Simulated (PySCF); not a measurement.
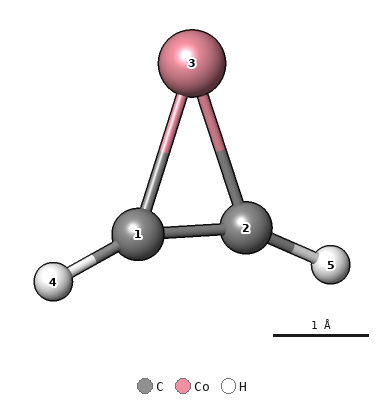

Fig. 1: The structure as given in the input (ball-and-stick view, seen at a tilt; atoms are numbered from 1 in the order of the input). Sticks mark near contacts. Bond lengths as drawn: C–C 1.28 Å, C–Co 1.89 Å and C–H 1.10 Å.

## Single-point calculation, with input and output: C2H2Co (charge +1)

System: C2H2Co, charge +1, multiplicity 3.
Method: UKS PBE-D4/def2-SVP (PySCF 2.14.0).

The geometry comes from this level: PBE-D4/def2-SVP.

**Input file**
```python
import json, numpy as np
from pyscf import gto, scf, dft, mp, cc, lib
mol = gto.M(atom="""
C     -0.597308    -0.966864     0.509019
C     -0.843302    -0.759495    -0.732431
Co     0.343100     0.559908    -0.084825
H     -0.671744    -1.486504     1.475085
H     -1.303622    -0.954049    -1.711758
""", basis='def2-SVP', charge=1, spin=2, verbose=3, max_memory=4000)
def mean_field(mol):
    mf = dft.UKS(mol, xc='pbe').density_fit()
    mf.grids.level = 4
    mf.disp = "d4"
    mf.conv_tol = 1e-9; mf.chkfile = None; mf.max_cycle = 100
    return mf
last = {}
def solved(mol):
    mf = mean_field(mol); mf.kernel(last.get('dm'))
    if not mf.converged: mf = mf.newton().run(mf.mo_coeff, mf.mo_occ).undo_soscf()
    for _ in range(2 if mol.verbose or not last else 0):   # follow an internal instability downhill
        mo, _, stable, _ = mf.stability(return_status=True)
        if stable: break
        mf.kernel(mf.make_rdm1(mo, mf.mo_occ))
        if not mf.converged: mf = mf.newton().run(mf.mo_coeff, mf.mo_occ).undo_soscf()
    assert mf.converged
    last['dm'] = mf.make_rdm1()
    return mf
out = {}
def energy(mol, gradient=False):
    mf = out['mf'] = solved(mol)
    e = mf.e_tot
    out.update(e=e, ref=mf.e_tot)
    if not gradient: return e
    return e, mf.nuc_grad_method().kernel()
print('Total energy: %.8f Eh' % energy(mol))
mf = out.pop('mf')
out['s2'] = mf.spin_square()[0]
out['dipole'] = mf.dip_moment(unit='Debye').tolist()
h = mf.Hessian().kernel()
d = np.random.default_rng(1).normal(size=(mol.natm, 3)); d *= 0.01 / np.linalg.norm(d); x = mol.atom_coords()   # check against two gradients
dg = (energy(mol.set_geom_(x + d, 'bohr', inplace=False).set(verbose=0), True)[1] - energy(mol.set_geom_(x - d, 'bohr', inplace=False).set(verbose=0), True)[1]) / 2
off = np.linalg.norm(np.einsum('ijab,jb->ia', h, d) - dg) / np.linalg.norm(dg); print('Hessian against finite differences: %.4f' % off); assert off < 0.04
energy(mol.set(verbose=0)); out.pop('mf')
from pyscf.hessian import thermo
w = thermo.harmonic_analysis(mol, h, imaginary_freq=False)['freq_wavenumber']
print('Vibrations: ' + ' '.join('%.2f' % v for v in w) + ' cm-1, zero-point energy %.6f eV' % (w[w > 0].sum() / 2 / 8065.544))
out['hessian'] = h.transpose(0, 2, 1, 3).reshape(3 * mol.natm, -1).tolist()
out['x'] = mol.atom_coords(unit='angstrom').tolist()
json.dump(out, open('result.json', 'w'))
```

Launch command:
```bash
OMP_NUM_THREADS=2 python input.py
```

**The program's output**
```
WARN: HOMO 0.0563915069494142 >= LUMO 0.0521338101997107
WARN: HOMO -1.48209759496921 >= LUMO -1.62462095103435
WARN: HOMO -1.05795240236163 >= LUMO -1.07001029622443
WARN: HOMO -0.392546054277899 >= LUMO -0.442849005554
WARN: HOMO -0.486077741783347 >= LUMO -0.53111777428328
WARN: HOMO -0.567119683476306 >= LUMO -0.572408863413053
WARN: HOMO -0.556724690851941 >= LUMO -0.572213793143812
WARN: HOMO -0.496052116530978 >= LUMO -0.532192150316988
WARN: HOMO -0.508237406415588 >= LUMO -0.527916261431757
WARN: HOMO -0.489451418239105 >= LUMO -0.513693776015079
WARN: HOMO -0.485120700071018 >= LUMO -0.510744657381291
WARN: HOMO -0.494235438021733 >= LUMO -0.518515747912423
WARN: HOMO -0.504063569400203 >= LUMO -0.528740237220561
WARN: HOMO -0.54723290321721 >= LUMO -0.562674215511334
WARN: HOMO -0.533458621817683 >= LUMO -0.544141684875794
WARN: HOMO -0.541475168918272 >= LUMO -0.558503455277719
WARN: HOMO -0.542390878866441 >= LUMO -0.578270428781575
WARN: HOMO -0.560829495299008 >= LUMO -0.583413607926802
WARN: HOMO -0.540168239217617 >= LUMO -0.568271069301575
WARN: HOMO -0.487705105697668 >= LUMO -0.531398793019129
WARN: HOMO -0.516862765983618 >= LUMO -0.547741408173241
WARN: HOMO -0.549562200673265 >= LUMO -0.574986755232485
WARN: HOMO -0.551738329070897 >= LUMO -0.576311838929527
WARN: HOMO -0.533329256811529 >= LUMO -0.560197700033581
WARN: HOMO -0.288623100420764 >= LUMO -0.29394161386613
converged SCF energy = -1459.2633915698  <S^2> = 2.0189518  2S+1 = 3.0126081
<class 'pyscf.df.df_jk.DFUKS'> wavefunction is stable in the internal stability analysis
Total energy: -1459.26339157 Eh
WARN: System has nonzero charge 1; the dipole moment is origin-dependent.
Location of origin: [0. 0. 0.]
Dipole moment(X, Y, Z, Debye):  0.62769,  1.32732, -0.43246
WARN: DFTD4 does not support analytical Hessian, using finite difference.
Hessian against finite differences: 0.0196
Vibrations: 486.74 498.37 678.64 707.19 757.66 786.33 1704.49 3172.75 3237.64 cm-1, zero-point energy 0.745753 eV
```

**Key numbers**

| quantity | value |
| --- | --- |
| outcome | converged |
| total energy | −39708.5798 eV |
| ⟨S²⟩ | 2.019 |
| SCF solution under orbital rotations | stable |
| hardware | 2 threads of Intel Xeon @ 2.70GHz, 189 GiB of memory available, shared host |
| wall time | 2.8 min (CPU time 5.9 min) |
| peak memory | 1.1 GiB |
